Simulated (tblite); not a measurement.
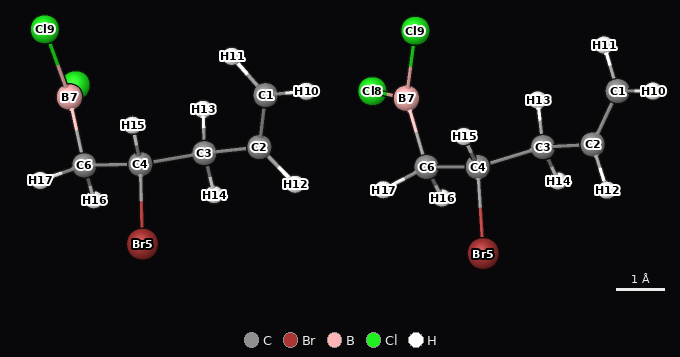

Two geometries of C5H8BBrCl2, drawn at one scale. One is the start of a relaxation, the other its converged end. The picture is a ball-and-stick view, seen at a tilt.

Method: tblite 0.8.0, GFN2-xTB geometry optimisation, gas phase. 

**Which one is relaxed?**

The right one is the relaxed one. After 95 geometry steps the energy has fallen by 43.6 kJ/mol. The largest move after the best rigid fit is that of Cl8, 0.94 Å. By element the largest moves are Cl 0.94 Å, H 0.85 Å, Br 0.32 Å, C 0.28 Å, B 0.09 Å. Near-neighbour distances that change, for instance: B7–Cl8 1.846 → 1.716 Å, B7–Cl9 1.843 → 1.719 Å, C4–Br5 1.930 → 1.974 Å, C4–H15 1.119 → 1.092 Å. Bond angles that change, for instance: C4–C3–H13 111.7° → 107.6°, C3–C2–H12 119.4° → 115.5°, H16–C6–H17 108.6° → 105.2°. Among other motions, groups turn about C2–C3 by about 40°, C6–B7 by about 40°.

The GFN2-xTB geometry optimisation behind this (17 atoms in its input) needed 1.7 s on one thread of Arm Neoverse N1, with a peak memory of 0.18 GiB. The host was shared, so the time is rough.
